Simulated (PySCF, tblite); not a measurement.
# C₅H₆BBr: geometry, infrared bands and NMR shifts

What infrared bands and NMR shifts should C₅H₆BBr (`C#CC1(BBr)CC1`) show?

The runs use tblite 0.8.0 and PySCF 2.14.0, with density-fitted response routines of our own; the level of theory stands in each step. All values are computed, except where a source is named. Atoms are numbered from 0 throughout.

### 1 Starting geometry

13 atoms, charge 0, multiplicity 1; geometry from: force field or distance geometry start.

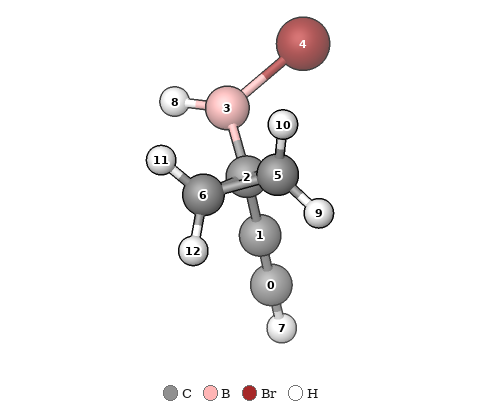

The starting geometry (carbon grey, boron pink, bromine red, hydrogen white), atoms numbered; sticks join atoms by distance.

### 2 Geometry optimisation with GFN2-xTB

Job settings and geometry (Å):

```
{"job": {"kind": "relax", "xc": "GFN2-xTB", "basis": "xTB"}, "charge": 0, "multiplicity": 1}
C      1.828700    -1.385300     1.247100
C      1.019900    -0.684100     0.650000
C      0.043900     0.143500    -0.059200
B      0.696900     1.253300    -0.991800
Br     1.065000     3.059300    -0.213400
C     -1.339700     0.306700     0.493200
C     -1.127300    -0.655500    -0.642000
H      2.512100    -1.994000     1.779800
H      1.276600     0.977900    -1.983000
H     -1.433800    -0.036100     1.542600
H     -1.983500     1.172100     0.176400
H     -1.384600    -0.424500    -1.670700
H     -1.178500    -1.732600    -0.346700
```

Started as:

```
$ OMP_NUM_THREADS=1 python probes_run.py task.json out
```

This one command runs all jobs of the session in turn.

What it wrote:

```text
step      E/eV     max force
  0    -516.87616    2.531
  1    -516.95936    5.785
  2    -517.16715    1.659
  3    -517.25873    1.208
  4    -517.30090    0.724
  5    -517.32788    0.401
  6    -517.34399    0.313
  7    -517.35160    0.223
  8    -517.35866    0.246
  9    -517.36354    0.184
 10    -517.36641    0.116
 11    -517.36803    0.111
 12    -517.36951    0.112
 13    -517.37098    0.105
 14    -517.37211    0.079
 15    -517.37291    0.093
 16    -517.37379    0.111
 17    -517.37514    0.119
 18    -517.37690    0.110
 19    -517.37847    0.115
 20    -517.37954    0.106
 21    -517.38049    0.111
 22    -517.38188    0.107
 23    -517.38377    0.131
 24    -517.38539    0.095
 25    -517.38615    0.066
 26    -517.38650    0.055
 27    -517.38680    0.046
 28    -517.38710    0.048
 29    -517.38730    0.031
 30    -517.38744    0.031
 31    -517.38759    0.036
 32    -517.38783    0.049
 33    -517.38818    0.055
 34    -517.38851    0.047
 35    -517.38875    0.050
 36    -517.38899    0.049
 37    -517.38935    0.061
 38    -517.39004    0.078
 39    -517.39119    0.122
 40    -517.39270    0.141
 41    -517.39441    0.114
 42    -517.39592    0.089
 43    -517.39723    0.094
 44    -517.39861    0.086
 45    -517.39942    0.152
 46    -517.40105    0.128
 47    -517.40242    0.107
 48    -517.40566    0.176
 49    -517.40694    0.155
 50    -517.40924    0.126
 51    -517.41157    0.401
 52    -517.41827    0.147
 53    -517.42384    0.172
 54    -517.43457    0.358
 55    -517.44647    0.220
 56    -517.45605    0.310
 57    -517.46231    0.399
 58    -517.47316    0.312
 59    -517.49145    0.579
 60    -517.50701    0.291
 61    -517.51436    0.238
 62    -517.52286    0.225
 63    -517.52678    0.248
 64    -517.53370    0.207
 65    -517.53966    0.226
 66    -517.54520    0.348
 67    -517.55057    0.323
 68    -517.55751    0.308
 69    -517.56400    0.263
 70    -517.57089    0.276
 71    -517.58003    0.202
 72    -517.58621    0.183
 73    -517.59082    0.154
 74    -517.59309    0.129
 75    -517.59510    0.142
 76    -517.59786    0.105
 77    -517.60206    0.095
 78    -517.60334    0.128
 79    -517.60408    0.075
 80    -517.60447    0.050
 81    -517.60476    0.056
 82    -517.60498    0.066
 83    -517.60520    0.043
 84    -517.60533    0.019
 85    -517.60542    0.022
 86    -517.60550    0.033
 87    -517.60558    0.034
 88    -517.60565    0.022
 89    -517.60571    0.023
 90    -517.60577    0.021
 91    -517.60585    0.024
 92    -517.60592    0.023
 93    -517.60596    0.013
 94    -517.60598    0.009
```

The steps of the relaxation: (not every step is listed)

| step | energy from step 0 (eV) | largest force (eV/Å) |
| --- | --- | --- |
| 0 | 0.0000 | 2.5309 |
| 1 | -0.0832 | 5.7846 |
| 2 | -0.2910 | 1.6587 |
| 3 | -0.3826 | 1.2082 |
| 4 | -0.4247 | 0.7241 |
| 5 | -0.4517 | 0.4013 |
| 6 | -0.4678 | 0.3134 |
| 7 | -0.4754 | 0.2225 |
| 8 | -0.4825 | 0.2465 |
| 16 | -0.4976 | 0.1109 |
| 24 | -0.5092 | 0.0955 |
| 32 | -0.5117 | 0.0491 |
| 40 | -0.5165 | 0.1412 |
| 48 | -0.5295 | 0.1763 |
| 56 | -0.5799 | 0.3099 |
| 64 | -0.6575 | 0.2073 |
| 72 | -0.7101 | 0.1826 |
| 80 | -0.7283 | 0.0500 |
| 88 | -0.7295 | 0.0220 |
| 89 | -0.7296 | 0.0228 |
| 90 | -0.7296 | 0.0206 |
| 91 | -0.7297 | 0.0244 |
| 92 | -0.7298 | 0.0235 |
| 93 | -0.7298 | 0.0127 |
| 94 | -0.7298 | 0.0091 |

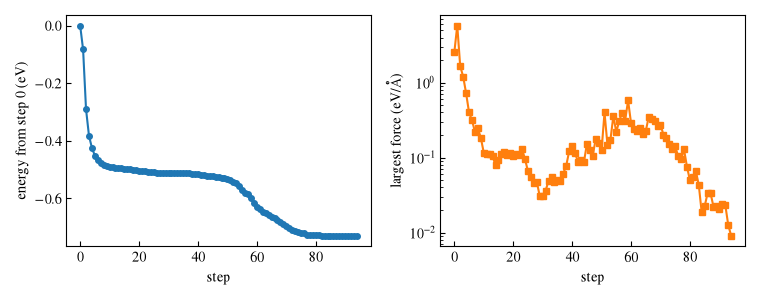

Energy and largest force along the relaxation.

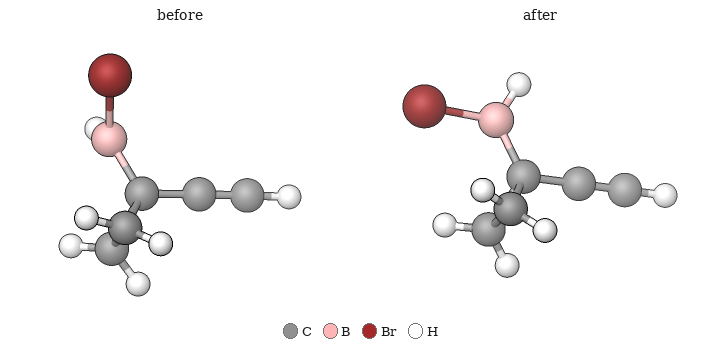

The geometry before (left) and after (right).

Close pairs (by a distance rule), those that changed most:

| bond | before (Å) | after (Å) | change (Å) |
| --- | --- | --- | --- |
| B3–Br4 | 2.001 | 1.870 | -0.131 |
| C2–B3 | 1.590 | 1.545 | -0.044 |
| C5–H10 | 1.124 | 1.081 | -0.043 |
| C6–H12 | 1.118 | 1.080 | -0.038 |
| C2–C5 | 1.499 | 1.536 | +0.037 |
| C5–C6 | 1.503 | 1.475 | -0.028 |
| C0–C1 | 1.226 | 1.198 | -0.028 |
| C5–H9 | 1.108 | 1.080 | -0.028 |

The next job starts from the end point, and lists it.

### 3 Harmonic vibrations with GFN2-xTB

Job settings and geometry (Å):

```
{"job": {"kind": "ir", "xc": "GFN2-xTB", "basis": "xTB"}, "charge": 0, "multiplicity": 1}
C      1.746613    -1.612114     1.139306
C      1.032794    -0.824003     0.588186
C      0.171152     0.117898    -0.070643
B      0.853835     1.282991    -0.822274
Br    -0.179685     2.567181    -1.704551
C     -1.185234     0.331830     0.618084
C     -1.135824    -0.483377    -0.610030
H      2.373220    -2.301100     1.621019
H      2.020502     1.393114    -0.861153
H     -1.318934    -0.166591     1.566759
H     -1.617286     1.321426     0.571951
H     -1.531022    -0.071204    -1.527474
H     -1.234520    -1.555566    -0.526908
```

What it wrote:

```text
mode    cm-1     km/mol
  1      80.3      6.48
  2     114.8      1.23
  3     160.9      1.46
  4     188.6      1.14
  5     241.7      1.27
  6     323.1      1.52
  7     447.7      0.59
  8     449.8      0.16
  9     650.3     47.95
 10     654.5     23.02
 11     673.8      5.56
 12     700.6     60.76
 13     767.4      3.14
 14     805.9      1.36
 15     860.9      6.91
 16     915.6     53.46
 17     957.6      5.46
 18    1039.7    100.68
 19    1057.8     58.03
 20    1070.1      1.00
 21    1072.3     41.85
 22    1151.0      0.10
 23    1265.6     82.00
 24    1315.8     35.15
 25    1429.3      3.46
 26    1473.5      1.28
 27    2284.0     25.00
 28    2639.4     80.19
 29    3079.7     14.38
 30    3080.9     14.04
 31    3092.3      8.02
 32    3107.1     48.49
 33    3400.7      4.95
```

Which atoms move in the most intense modes:

| cm⁻¹ | km/mol | atoms |
| --- | --- | --- |
| 650 | 48.0 | H7 74 % |
| 701 | 60.8 | H8 46 %, B3 31 % |
| 916 | 53.5 | H12 18 %, H9 18 %, H10 11 %, H11 11 % |
| 1040 | 100.7 | C2 35 %, C6 22 %, C5 22 % |
| 1058 | 58.0 | H8 53 %, H12 11 % |
| 1266 | 82.0 | C2 60 %, B3 13 % |
| 2639 | 80.2 | H8 92 % |
| 3107 | 48.5 | H12 34 %, H9 33 %, H11 12 %, H10 11 % |

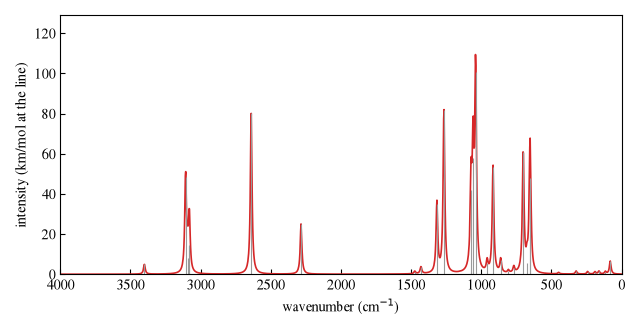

The infrared spectrum from these modes, unscaled. Lines are broadened to a width of 14 cm⁻¹ (Lorentzian).

### 4 Shielding tensors: PBE0/pcSseg-1

Settings changed since step 3:

```diff
@@ -1,2 +1,2 @@
-{"job": {"kind": "ir", "xc": "GFN2-xTB", "basis": "xTB"}, "charge": 0, "multiplicity": 1}
+{"job": {"kind": "nmr", "xc": "PBE0", "basis": "pcSseg-1"}, "charge": 0, "multiplicity": 1}
 C      1.746613    -1.612114     1.139306
```

Level: GIAO PBE0/pcSseg-1 NMR shielding, non-relativistic, gas phase.

What it wrote:

```text
coarse grid: 53248 points
cycle   1  E = -2792.1672044274  dE = -1.497e-01  |g| = 7.625e-01  |ddm| = 3.713e+00
cycle   2  E = -2792.1797082958  dE = -1.250e-02  |g| = 4.526e-01  |ddm| = 8.811e-01
cycle   3  E = -2792.2056569605  dE = -2.595e-02  |g| = 1.115e-01  |ddm| = 4.511e-01
cycle   4  E = -2792.2079146855  dE = -2.258e-03  |g| = 4.301e-02  |ddm| = 1.352e-01
cycle   5  E = -2792.2083231418  dE = -4.085e-04  |g| = 1.408e-02  |ddm| = 4.196e-02
cycle   6  E = -2792.2083713821  dE = -4.824e-05  |g| = 3.195e-03  |ddm| = 1.593e-02
cycle   7  E = -2792.2083739057  dE = -2.524e-06  |g| = 7.386e-04  |ddm| = 3.945e-03
final grid: 112560 points
cycle   8  E = -2792.2084412325  dE =  2.235e-08  |g| = 9.256e-04  |ddm| = 3.764e-03
cycle   9  E = -2792.2084409981  dE =  2.344e-07  |g| = 1.338e-03  |ddm| = 2.753e-03
cycle  10  E = -2792.2084414403  dE = -4.422e-07  |g| = 2.785e-04  |ddm| = 1.420e-03
cycle  11  E = -2792.2084414592  dE = -1.886e-08  |g| = 3.640e-05  |ddm| = 2.750e-04
cycle  12  E = -2792.2084414595  dE = -3.170e-10  |g| = 7.319e-06  |ddm| = 4.723e-05
converged SCF energy = -2792.2084414595

GIAO shielding tensors (ppm)
atom      isotropic    diamagn.    paramagn.     s11        s22        s33       span
  0 C      119.203     259.456    -140.253     43.930     50.004    263.675    219.745
  1 C       91.893     250.425    -158.531    -12.718     -6.915    295.313    308.031
  2 C      169.432     258.184     -88.752    115.280    171.096    221.921    106.641
  3 B       21.398     188.348    -166.950    -42.473      2.047    104.620    147.093
  4 Br    2182.123    3124.417    -942.294   1452.938   2212.071   2881.359   1428.422
  5 C      156.715     249.919     -93.205    116.267    171.928    181.949     65.682
  6 C      156.528     249.940     -93.412    115.789    171.960    181.835     66.047
  7 H       30.534      34.458      -3.924     24.931     24.945     41.726     16.796
  8 H       23.843      27.174      -3.332     22.104     22.449     26.975      4.870
  9 H       30.161      30.174      -0.014     24.407     27.412     38.664     14.257
 10 H       30.010      30.464      -0.453     23.217     29.797     37.017     13.799
 11 H       30.035      30.473      -0.437     23.250     29.833     37.024     13.774
 12 H       30.163      30.177      -0.014     24.417     27.408     38.664     14.248
```

It took 26 s on 1 thread of Arm Neoverse V1, shared host; peak memory 0.76 GiB.

Shifts follow as δ = σ(reference) − σ, with reference shieldings (ppm) from runs at the same level and on the same kind of geometry: 1H TMS 31.72, 13C TMS 186.9, 11B BF3·OEt2 100.1, 79Br HBr 2622. The references are single molecules in the gas phase. Atoms listed in one row are averaged.

| atoms | environment | σ (ppm) | δ (ppm) | δ scaled to CDCl3 |
| --- | --- | --- | --- | --- |
| C1 | alkyne carbon | 91.9 | 95.0 | 90.8 |
| C0 | terminal alkyne carbon | 119.2 | 67.7 | 64.2 |
| C5, C6 | three-membered-ring carbon | 156.6 | 30.3 | 27.7 |
| C2 | three-membered-ring carbon | 169.4 | 17.5 | 15.2 |
| H8 | hydrogen on a boron bonded to C, Br | 23.84 | 7.87 | – |
| H10, H11 | hydrogen on a three-membered-ring carbon | 30.02 | 1.69 | 1.70 |
| H9, H12 | hydrogen on a three-membered-ring carbon | 30.16 | 1.56 | 1.57 |
| H7 | hydrogen on a terminal alkyne carbon | 30.53 | 1.18 | 1.22 |
| B3 | boron bonded to C, Br, H | 21.4 | 78.7 | – |
| Br4 | bromine bonded to B | 2182 | 440 | – |

The scaled column applies a straight-line fit of computed shieldings to shifts measured in CDCl3, with any fitted terms for Cl, Br or S neighbours (root-mean-square error 0.16 ppm for H, 1.9 ppm for C).

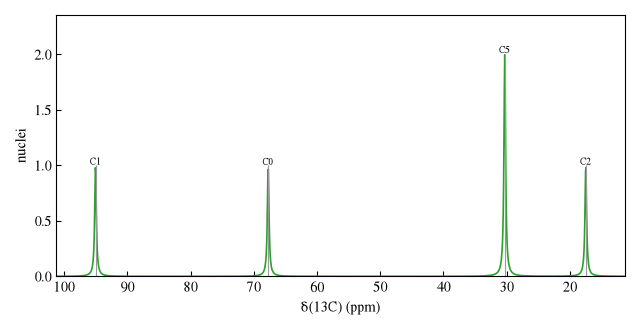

13C lines at the computed shifts, without couplings. Lines are broadened to a width of 0.31 ppm (Lorentzian).

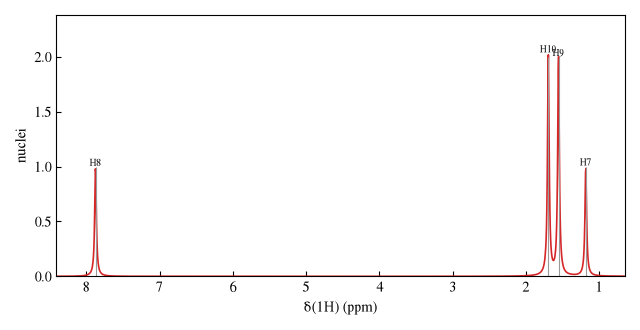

1H lines at the computed shifts, without couplings. Lines are broadened to a width of 0.03 ppm (Lorentzian).

The run also stored atomic charges by several schemes (e):

| atoms | Mulliken | IAO | Hirshfeld | ESP fit |
| --- | --- | --- | --- | --- |
| C0 | -0.41 | -0.26 | -0.13 | -0.39 |
| C1 | 0.44 | -0.02 | -0.04 | -0.18 |
| C2 | -0.67 | -0.15 | -0.06 | 0.38 |
| B3 | 0.46 | 0.04 | 0.14 | -0.04 |
| Br4 | -0.23 | 0.00 | -0.01 | -0.07 |
| C5, C6 | -0.13 | -0.25 | -0.07 | -0.27 |

Mulliken charges:

C0 -0.41; C1 0.44; C2 -0.67; B3 0.46; Br4 -0.23; C5 -0.12; C6 -0.13; H7 0.03; H8 0.05; H9 0.15; H10 0.14; H11 0.14; H12 0.15

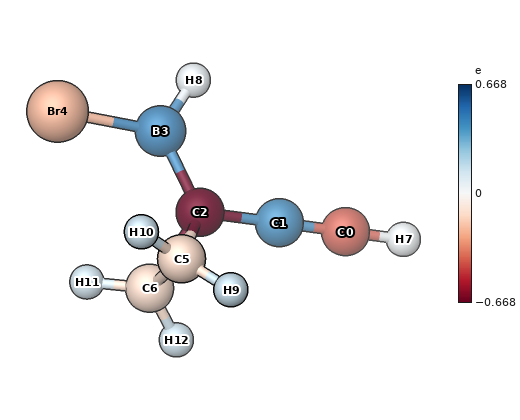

Mulliken charges, as colours on the atoms.

Mayer bond orders: C0–C1 2.41, C1–C2 1.06, C2–B3 0.95, B3–Br4 1.11, C2–C5 0.89, C5–C6 0.99, C6–C2 0.89.

Ring of atoms C2, C5, C6: NICS(0) -44.2, NICS(1) -8.1, NICS(1)zz -27.0 ppm (means of both faces).

The two faces differ (NICS(1)zz -31.2 and -22.7 ppm).

In rings of three or four atoms NICS is ruled by the nearby σ bonds, so it says little on aromaticity.

### 5 Summary of results

| quantity | value |
| --- | --- |
| strongest single infrared mode (GFN2-xTB) | 1040 cm⁻¹, 101 km/mol |
| zero-point energy (GFN2-xTB) | 58.0 kcal/mol |
| 13C shifts against TMS (PBE0/pcSseg-1, means over atoms taken as alike) | 95.0, 67.7, 30.3, 17.5 ppm |
| 1H shifts against TMS (PBE0/pcSseg-1, means over atoms taken as alike) | 7.87, 1.69, 1.56, 1.18 ppm |
| 11B shifts against BF3·OEt2 (PBE0/pcSseg-1) | 78.7 ppm |
| 79Br shifts against HBr (PBE0/pcSseg-1) | 440 ppm |

In words: The optimisation took 94 steps and gained 0.730 eV; among the close pairs (by a distance rule), B3–Br4 changed most, from 2.001 to 1.870 Å. No mode is imaginary among the 33: a minimum at this level. The strongest single mode, at 1040 cm⁻¹, has its largest shares on C2, C6 and C5 (the list is cut at 3 atoms). Unscaled tight-binding wavenumbers are off by several per cent, some by more. Its intensities can rank the bands wrongly. At PBE0/pcSseg-1: The widest tensor belongs to Br4: span 1428 ppm, with a paramagnetic part of -942 ppm. Spin-orbit coupling is left out, which matters for shieldings and couplings at and beside the heavy atoms.
